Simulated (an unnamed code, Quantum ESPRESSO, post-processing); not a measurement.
# Mg(0001), 4 layers, one monolayer of Li on fcc sites: capacitance across a vacuum gap, part 3 of 5

How does the Fermi level of Mg(0001), 4 layers, one monolayer of Li on fcc sites move as charge is added against a counter-electrode?

Quantum ESPRESSO 7.5; plane-wave DFT, PBE, GBRV ultrasoft pseudopotentials; geometry by the unnamed code with PAW datasets.

So far. Step 3 (Ground state: charge -0.0268 e): Gauss's law asks for a slope of 180.95 q/A = -0.543 eV/Å in the gap; the run gives -0.539. Step 4 (Self-consistent run: charge -0.0134 e): The electrode's potential over the Fermi level goes from 1.612 to 2.511 eV, the far face's from 3.755 to 3.750 eV.

### 5. Self-consistent run

q2.in

```
&control
  prefix = 'q2'
  outdir = './out'
  pseudo_dir = './pseudo'
  calculation = 'scf'
  tprnfor = .true.
/
&system
  ibrav = 0
  nat = 5
  ntyp = 2
  ecutwfc = 40
  ecutrho = 200
  occupations = 'smearing'
  smearing = 'mv'
  degauss = 0.02
  assume_isolated = 'esm'
  esm_bc = 'bc3'
  tot_charge = 0.0
/
&electrons
  conv_thr = 1e-08
  mixing_beta = 0.4
  electron_maxstep = 120
  mixing_mode = 'local-TF'
  startingpot = 'file'
/
ATOMIC_SPECIES
  Mg  24.3050  mg_pbe_v1.4.uspp.F.UPF
  Li  6.9400  li_pbe_v1.4.uspp.F.UPF
CELL_PARAMETERS angstrom
  3.20999999997226 0.00000000000000 0.00000000000000
  1.60499999998613 2.77994154612402 0.00000000000000
  0.00000000000000 0.00000000000000 25.81956000000000
ATOMIC_POSITIONS crystal
  Mg  0.666666666667 0.666666666667 -0.119285675178
  Mg  -0.000000000000 -0.000000000000 -0.018334303478
  Mg  0.666666666667 0.666666666667 0.081713022938
  Mg  -0.000000000000 -0.000000000000 0.182471041087
  Li  0.333333333333 0.333333333333 0.276151245311
K_POINTS automatic
  12 12 1 0 0 0
```

Command:

```bash
$ cp -r out/q1.save out/q2.save
$ OMP_NUM_THREADS=1 mpirun -n 4 pw.x -nk 4 -in q2.in > q2.out
```

What it wrote:

```text
[banner, memory and clock lines left out]
Program PWSCF v.7.5 starts
[...]
Message from routine setup:
[...]
number of electrons       =        43.00
     number of Kohn-Sham states=           26
     kinetic-energy cutoff     =      40.0000  Ry
     charge density cutoff     =     200.0000  Ry
[...]
number of k points=    19  Marzari-Vanderbilt smearing, width (Ry)=  0.0200
[...]
Dense  grid:    74445 G-vectors     FFT dimensions: (  27,  27, 225)
[...]
The initial density is read from file :
[...]
negative rho (up, down):  2.604E-05 0.000E+00
     Starting wfcs are   25 randomized atomic wfcs +    1 random wfcs
[...]
negative rho (up, down):  9.784E-05 0.000E+00
[...]
estimated scf accuracy    <       1.17191868 Ry
[...]
negative rho (up, down):  2.285E-04 0.000E+00
[...]
estimated scf accuracy    <       0.34504658 Ry
[...]
negative rho (up, down):  7.691E-06 0.000E+00
[...]
estimated scf accuracy    <       0.06400881 Ry
[...]
estimated scf accuracy    <       0.01090637 Ry
[...]
estimated scf accuracy    <       0.00726788 Ry
[...]
estimated scf accuracy    <       0.00237962 Ry
[...]
estimated scf accuracy    <       0.00059663 Ry
[...]
estimated scf accuracy    <       0.00060105 Ry
[...]
estimated scf accuracy    <       0.00049151 Ry
[...]
estimated scf accuracy    <       0.00060977 Ry
[...]
estimated scf accuracy    <       0.00024021 Ry
[...]
negative rho (up, down):  8.031E-08 0.000E+00
[...]
estimated scf accuracy    <       0.00002071 Ry
[...]
negative rho (up, down):  4.097E-06 0.000E+00
[...]
estimated scf accuracy    <       0.00005947 Ry
[...]
negative rho (up, down):  1.161E-05 0.000E+00
[...]
estimated scf accuracy    <       0.00000378 Ry
[...]
negative rho (up, down):  1.038E-05 0.000E+00
[...]
estimated scf accuracy    <       0.00001039 Ry
[...]
negative rho (up, down):  3.966E-05 0.000E+00
[...]
estimated scf accuracy    <       0.00000043 Ry
[...]
negative rho (up, down):  2.369E-05 0.000E+00
[...]
estimated scf accuracy    <       0.00000208 Ry
[...]
negative rho (up, down):  3.074E-05 0.000E+00
[...]
estimated scf accuracy    <       0.00000005 Ry
[...]
negative rho (up, down):  2.868E-05 0.000E+00
[...]
estimated scf accuracy    <       0.00000038 Ry
[...]
negative rho (up, down):  2.747E-05 0.000E+00
[...]
estimated scf accuracy    <       0.00000009 Ry
[...]
negative rho (up, down):  2.875E-05 0.000E+00
[...]
the Fermi energy is    -3.4609 ev
!    total energy              =    -515.72687901 Ry
     estimated scf accuracy    <          5.8E-09 Ry
     smearing contrib. (-TS)   =      -0.00107612 Ry
     internal energy E=F+TS    =    -515.72580289 Ry
[...]
one-electron contribution =  -27385.25798924 Ry
     hartree contribution      =   13668.78995292 Ry
     xc contribution           =     -70.79943641 Ry
     ewald contribution        =   13271.54166984 Ry
     convergence has been achieved in  21 iterations
[...]
Total force =     0.000817     Total SCF correction =     0.000532
[...]
```

Numbers from this step:

| Quantity | Value |
| --- | --- |
| Fermi energy | -3.461 eV |
| vacuum line at the lower end of the cell, over the Fermi level | 3.751 eV |
| slope of the potential above | 0.001368 eV/Å |
| vacuum line at the upper end of the cell, over the Fermi level | 3.461 eV |

The run needed 21 iterations to bring the estimated error under 1e-08 Ry.

The electrode's potential over the Fermi level goes from 2.511 to 3.461 eV, the far face's from 3.750 to 3.751 eV.

### 6. Self-consistent run: charge 0.0134 e

q3.in is the input of step 5 with these lines changed:

```diff
@@ -1,3 +1,3 @@
 &control
-  prefix = 'q2'
+  prefix = 'q3'
   outdir = './out'
@@ -18,3 +18,3 @@
   esm_bc = 'bc3'
-  tot_charge = 0.0
+  tot_charge = 0.0134
 /
```

Command:

```bash
$ cp -r out/q2.save out/q3.save
$ OMP_NUM_THREADS=1 mpirun -n 4 pw.x -nk 4 -in q3.in > q3.out
```

What it wrote:

```text
[banner, memory and clock lines left out]
Program PWSCF v.7.5 starts
[...]
Message from routine setup:
[...]
number of electrons       =        42.99
     number of Kohn-Sham states=           26
     kinetic-energy cutoff     =      40.0000  Ry
     charge density cutoff     =     200.0000  Ry
[...]
number of k points=    19  Marzari-Vanderbilt smearing, width (Ry)=  0.0200
[...]
Dense  grid:    74445 G-vectors     FFT dimensions: (  27,  27, 225)
[...]
The initial density is read from file :
[...]
negative rho (up, down):  2.874E-05 0.000E+00
     Starting wfcs are   25 randomized atomic wfcs +    1 random wfcs
[...]
negative rho (up, down):  9.973E-05 0.000E+00
[...]
estimated scf accuracy    <       1.13794461 Ry
[...]
negative rho (up, down):  2.948E-04 0.000E+00
[...]
estimated scf accuracy    <       0.34304850 Ry
[...]
negative rho (up, down):  2.801E-05 0.000E+00
[...]
estimated scf accuracy    <       0.06018081 Ry
[...]
negative rho (up, down):  8.844E-08 0.000E+00
[...]
estimated scf accuracy    <       0.00992251 Ry
[...]
estimated scf accuracy    <       0.00575054 Ry
[...]
estimated scf accuracy    <       0.00238996 Ry
[...]
estimated scf accuracy    <       0.00123778 Ry
[...]
estimated scf accuracy    <       0.00053821 Ry
[...]
estimated scf accuracy    <       0.00048375 Ry
[...]
negative rho (up, down):  1.138E-08 0.000E+00
[...]
estimated scf accuracy    <       0.00052480 Ry
[...]
negative rho (up, down):  7.051E-08 0.000E+00
[...]
estimated scf accuracy    <       0.00013195 Ry
[...]
negative rho (up, down):  3.991E-07 0.000E+00
[...]
estimated scf accuracy    <       0.00005911 Ry
[...]
negative rho (up, down):  1.674E-05 0.000E+00
[...]
estimated scf accuracy    <       0.00003910 Ry
[...]
negative rho (up, down):  4.653E-05 0.000E+00
[...]
estimated scf accuracy    <       0.00000167 Ry
[...]
negative rho (up, down):  2.524E-05 0.000E+00
[...]
estimated scf accuracy    <       0.00000871 Ry
[...]
negative rho (up, down):  2.250E-05 0.000E+00
[...]
estimated scf accuracy    <       0.00000165 Ry
[...]
negative rho (up, down):  1.315E-05 0.000E+00
[...]
estimated scf accuracy    <       0.00000082 Ry
[...]
negative rho (up, down):  1.866E-05 0.000E+00
[...]
estimated scf accuracy    <       0.00000089 Ry
[...]
negative rho (up, down):  1.341E-05 0.000E+00
[...]
estimated scf accuracy    <       0.00000072 Ry
[...]
negative rho (up, down):  1.944E-05 0.000E+00
[...]
estimated scf accuracy    <       0.00000087 Ry
[...]
negative rho (up, down):  2.612E-05 0.000E+00
[...]
estimated scf accuracy    <       0.00000029 Ry
[...]
negative rho (up, down):  2.295E-05 0.000E+00
[...]
estimated scf accuracy    <       0.00000014 Ry
[...]
negative rho (up, down):  2.618E-05 0.000E+00
[...]
estimated scf accuracy    <       0.00000002 Ry
[...]
negative rho (up, down):  2.828E-05 0.000E+00
[...]
estimated scf accuracy    <       0.00000001 Ry
[...]
negative rho (up, down):  3.001E-05 0.000E+00
[...]
estimated scf accuracy    <       0.00000002 Ry
[...]
negative rho (up, down):  3.135E-05 0.000E+00
[...]
the Fermi energy is    -4.4527 ev
!    total energy              =    -515.72204620 Ry
     estimated scf accuracy    <          4.7E-10 Ry
     smearing contrib. (-TS)   =      -0.00113089 Ry
     internal energy E=F+TS    =    -515.72091532 Ry
[...]
one-electron contribution =  -27382.10207791 Ry
     hartree contribution      =   13665.63559677 Ry
     xc contribution           =     -70.79610401 Ry
     ewald contribution        =   13271.54166984 Ry
     convergence has been achieved in  26 iterations
[...]
Total force =     0.000812     Total SCF correction =     0.000063
[...]
```

Read from the output:

- Fermi energy: -4.453 eV
- vacuum line at the lower end of the cell, over the Fermi level: 3.738 eV
- slope of the potential above: 0.2723 eV/Å
- vacuum line at the upper end of the cell, over the Fermi level: 4.453 eV

The electrode's potential over the Fermi level goes from 3.461 to 4.453 eV, the far face's from 3.751 to 3.738 eV.

### 7. SCF with pw.x: charge 0.0268 e

q4.in is the input of step 6 with these lines changed:

```diff
@@ -1,3 +1,3 @@
 &control
-  prefix = 'q3'
+  prefix = 'q4'
   outdir = './out'
@@ -18,3 +18,3 @@
   esm_bc = 'bc3'
-  tot_charge = 0.0134
+  tot_charge = 0.0268
 /
```

Command:

```bash
$ cp -r out/q3.save out/q4.save
$ OMP_NUM_THREADS=1 mpirun -n 4 pw.x -nk 4 -in q4.in > q4.out
```

What it wrote:

```text
[banner, memory and clock lines left out]
Program PWSCF v.7.5 starts
[...]
Message from routine setup:
[...]
number of electrons       =        42.97
     number of Kohn-Sham states=           26
     kinetic-energy cutoff     =      40.0000  Ry
     charge density cutoff     =     200.0000  Ry
[...]
number of k points=    19  Marzari-Vanderbilt smearing, width (Ry)=  0.0200
[...]
Dense  grid:    74445 G-vectors     FFT dimensions: (  27,  27, 225)
[...]
The initial density is read from file :
[...]
negative rho (up, down):  3.134E-05 0.000E+00
     Starting wfcs are   25 randomized atomic wfcs +    1 random wfcs
[...]
negative rho (up, down):  8.504E-05 0.000E+00
[...]
estimated scf accuracy    <       1.11870995 Ry
[...]
negative rho (up, down):  2.523E-04 0.000E+00
[...]
estimated scf accuracy    <       0.33942316 Ry
[...]
negative rho (up, down):  2.436E-05 0.000E+00
[...]
estimated scf accuracy    <       0.05724696 Ry
[...]
negative rho (up, down):  1.069E-07 0.000E+00
[...]
estimated scf accuracy    <       0.00895418 Ry
[...]
estimated scf accuracy    <       0.00446864 Ry
[...]
estimated scf accuracy    <       0.00101363 Ry
[...]
estimated scf accuracy    <       0.00112550 Ry
[...]
estimated scf accuracy    <       0.00127839 Ry
[...]
estimated scf accuracy    <       0.00058376 Ry
[...]
estimated scf accuracy    <       0.00072946 Ry
[...]
negative rho (up, down):  6.510E-08 0.000E+00
[...]
estimated scf accuracy    <       0.00001838 Ry
[...]
negative rho (up, down):  7.037E-08 0.000E+00
[...]
estimated scf accuracy    <       0.00004102 Ry
[...]
negative rho (up, down):  9.122E-07 0.000E+00
[...]
estimated scf accuracy    <       0.00004529 Ry
[...]
negative rho (up, down):  2.610E-05 0.000E+00
[...]
estimated scf accuracy    <       0.00005062 Ry
[...]
negative rho (up, down):  1.760E-05 0.000E+00
[...]
estimated scf accuracy    <       0.00000026 Ry
[...]
negative rho (up, down):  1.704E-05 0.000E+00
[...]
estimated scf accuracy    <       0.00000216 Ry
[...]
negative rho (up, down):  1.790E-05 0.000E+00
[...]
estimated scf accuracy    <       0.00000020 Ry
[...]
negative rho (up, down):  3.483E-05 0.000E+00
[...]
estimated scf accuracy    <       0.00000017 Ry
[...]
negative rho (up, down):  3.264E-05 0.000E+00
[...]
estimated scf accuracy    <       0.00000296 Ry
[...]
negative rho (up, down):  3.297E-05 0.000E+00
[...]
estimated scf accuracy    <       0.00000003 Ry
[...]
negative rho (up, down):  3.397E-05 0.000E+00
[...]
estimated scf accuracy    <       0.00000001 Ry
[...]
negative rho (up, down):  3.391E-05 0.000E+00
[...]
the Fermi energy is    -5.4764 ev
!    total energy              =    -515.71666909 Ry
     estimated scf accuracy    <          7.4E-09 Ry
     smearing contrib. (-TS)   =      -0.00118013 Ry
     internal energy E=F+TS    =    -515.71548895 Ry
[...]
one-electron contribution =  -27378.84664145 Ry
     hartree contribution      =   13662.38215625 Ry
     xc contribution           =     -70.79267359 Ry
     ewald contribution        =   13271.54166984 Ry
     convergence has been achieved in  22 iterations
[...]
Total force =     0.000905     Total SCF correction =     0.000620
[...]
```

This step gave:

```
Fermi energy                                                   : -5.476 eV
vacuum line at the lower end of the cell, over the Fermi level : 3.726 eV
slope of the potential above                                   : 0.5435 eV/Å
vacuum line at the upper end of the cell, over the Fermi level : 5.477 eV
```

The electrode's potential over the Fermi level goes from 4.453 to 5.477 eV, the far face's from 3.738 to 3.726 eV.

### 8. Self-consistent run: charge 0.0535 e

q5.in is the input of step 7 with these lines changed:

```diff
@@ -1,3 +1,3 @@
 &control
-  prefix = 'q4'
+  prefix = 'q5'
   outdir = './out'
@@ -18,3 +18,3 @@
   esm_bc = 'bc3'
-  tot_charge = 0.0268
+  tot_charge = 0.0535
 /
```

Command:

```bash
$ cp -r out/q4.save out/q5.save
$ OMP_NUM_THREADS=1 mpirun -n 4 pw.x -nk 4 -in q5.in > q5.out
```

What it wrote:

```text
[banner, memory and clock lines left out]
Program PWSCF v.7.5 starts
[...]
Message from routine setup:
[...]
number of electrons       =        42.95
     number of Kohn-Sham states=           26
     kinetic-energy cutoff     =      40.0000  Ry
     charge density cutoff     =     200.0000  Ry
[...]
number of k points=    19  Marzari-Vanderbilt smearing, width (Ry)=  0.0200
[...]
Dense  grid:    74445 G-vectors     FFT dimensions: (  27,  27, 225)
[...]
The initial density is read from file :
[...]
negative rho (up, down):  3.389E-05 0.000E+00
     Starting wfcs are   25 randomized atomic wfcs +    1 random wfcs
[...]
negative rho (up, down):  6.644E-04 0.000E+00
[...]
estimated scf accuracy    <       3.06171167 Ry
[...]
negative rho (up, down):  2.196E-03 0.000E+00
[...]
estimated scf accuracy    <       1.30752715 Ry
[...]
negative rho (up, down):  7.216E-04 0.000E+00
[...]
estimated scf accuracy    <       0.12829151 Ry
[...]
negative rho (up, down):  3.599E-05 0.000E+00
[...]
estimated scf accuracy    <       0.04495068 Ry
[...]
estimated scf accuracy    <       0.00375128 Ry
[...]
estimated scf accuracy    <       0.00900337 Ry
[...]
estimated scf accuracy    <       0.02391294 Ry
[...]
estimated scf accuracy    <       0.03339699 Ry
[...]
estimated scf accuracy    <       0.04722588 Ry
[...]
estimated scf accuracy    <       0.00942167 Ry
[...]
estimated scf accuracy    <       0.00496528 Ry
[...]
estimated scf accuracy    <       0.00008545 Ry
[...]
estimated scf accuracy    <       0.00030774 Ry
[...]
negative rho (up, down):  4.414E-05 0.000E+00
[...]
estimated scf accuracy    <       0.00019930 Ry
[...]
negative rho (up, down):  1.971E-05 0.000E+00
[...]
estimated scf accuracy    <       0.00000612 Ry
[...]
negative rho (up, down):  2.636E-05 0.000E+00
[...]
estimated scf accuracy    <       0.00000519 Ry
[...]
negative rho (up, down):  9.813E-06 0.000E+00
[...]
estimated scf accuracy    <       0.00000238 Ry
[...]
negative rho (up, down):  2.470E-05 0.000E+00
[...]
estimated scf accuracy    <       0.00000213 Ry
[...]
negative rho (up, down):  3.766E-05 0.000E+00
[...]
estimated scf accuracy    <       0.00000045 Ry
[...]
negative rho (up, down):  3.528E-05 0.000E+00
[...]
estimated scf accuracy    <       0.00000012 Ry
[...]
negative rho (up, down):  3.554E-05 0.000E+00
[...]
estimated scf accuracy    <       0.00000003 Ry
[...]
negative rho (up, down):  3.669E-05 0.000E+00
[...]
estimated scf accuracy    <       0.00000004 Ry
[...]
negative rho (up, down):  3.890E-05 0.000E+00
[...]
the Fermi energy is    -7.5942 ev
!    total energy              =    -515.70346336 Ry
     estimated scf accuracy    <          1.6E-09 Ry
     smearing contrib. (-TS)   =      -0.00126412 Ry
     internal energy E=F+TS    =    -515.70219924 Ry
[...]
one-electron contribution =  -27372.15135136 Ry
     hartree contribution      =   13655.69306621 Ry
     xc contribution           =     -70.78558394 Ry
     ewald contribution        =   13271.54166984 Ry
     convergence has been achieved in  23 iterations
[...]
Total force =     0.000910     Total SCF correction =     0.000090
[...]
```

Numbers from this step:

- Fermi energy: -7.594 eV
- vacuum line at the lower end of the cell, over the Fermi level: 3.721 eV
- slope of the potential above: 1.084 eV/Å
- vacuum line at the upper end of the cell, over the Fermi level: 7.595 eV

The electrode's potential over the Fermi level goes from 5.477 to 7.595 eV, the far face's from 3.726 to 3.721 eV.

Gauss's law asks for a slope of 180.95 q/A = 1.085 eV/Å in the gap; the run gives 1.084.

Each curve counts from the Fermi level of its own run.

The potential energy (potential at -0.0268 e) oscillates, so the rows of the table below give means over windows of 2.64 Å about each position, cut where the curve ends. Its maxima inside the range that stand out by 2 % of the span (Å: eV): -1.7: 0.974, 0.8: 0.960, 3.4: 0.984, 6.1: 1.30, 9.5: 3.10. Its minima: -3.1: -10.9, -0.5: -10.9, 2.1: -10.8, 4.7: -10.9, 7.2: -2.45.

The runs together. Potential energy against z; means over each step:

```
 z (Å)  potential at -0.0268 e (eV)  potential at -0.0134 e (eV)  potential at 0 e (eV)  potential at 0.0134 e (eV)  potential at 0.0268 e (eV)  potential at 0.0535 e (eV)
-11.53                         3.75                         3.75                   3.75                        3.74                        3.73                        3.72
 -8.89                         3.75                         3.75                   3.75                        3.74                        3.73                        3.72
 -6.25                         3.64                         3.64                   3.64                        3.63                        3.62                        3.62
 -3.61                        -3.23                        -3.22                  -3.22                       -3.23                       -3.23                       -3.23
 -0.97                        -3.70                        -3.70                  -3.69                       -3.70                       -3.71                       -3.70
  1.67                        -3.71                        -3.71                  -3.71                       -3.71                       -3.72                       -3.72
  4.31                        -3.71                        -3.71                  -3.71                       -3.72                       -3.72                       -3.72
  6.95                       -0.319                       -0.329                 -0.342                      -0.357                      -0.375                      -0.412
  9.59                         2.83                         2.94                   3.08                        3.24                        3.41                        3.81
 12.23                         2.16                         2.79                   3.46                        4.17                        4.92                        6.48
```

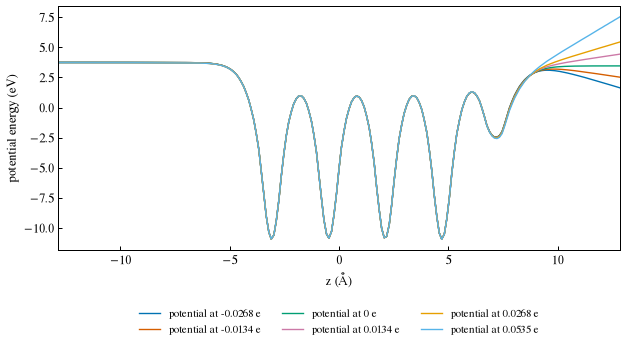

Potential energy against z.

### 9. Potential against charge, and the capacitance

Read from the output:

* mean capacitance (straight-line fit): 2.403 μF/cm²
* effective gap ε₀/C: 3.685 Å

Electrode's potential less the Fermi level against charge of the slab:

| charge of the slab (1e13 e/cm²) | electrode's potential less the Fermi level (eV) |
| --- | --- |
| -3.00 | 1.61 |
| -1.50 | 2.51 |
| 0.00 | 3.46 |
| 1.50 | 4.45 |
| 3.00 | 5.48 |
| 6.00 | 7.59 |

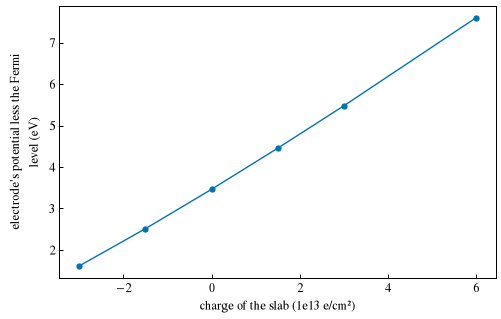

Electrode's potential less the Fermi level against charge of the slab.

Table of differential capacitance by charge of the slab:

```csv
charge of the slab (1e13 e/cm²),differential capacitance (μF/cm²)
-2.25,2.68
-0.75,2.53
0.75,2.43
2.25,2.35
4.50,2.26
```

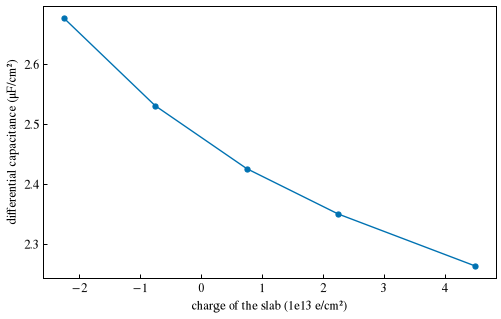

Differential capacitance, plotted against charge of the slab.

[end of part 3 of 5]

[Logs are printed without paths, hosts, clocks, repeated set-up lines and the standing remarks that a program may print on its own settings, such as how far it seeks lower states.]

[Hosts, paths, dates, database ids (printed as entryN), source tags and the programs' standing remarks are cut or masked in the printed files.]

[Maps of the electrostatic potential energy from the unnamed code leave out the sawtooth potential of an applied field or a dipole correction, so their vacuum need not be flat; planar profiles and work functions include it.]
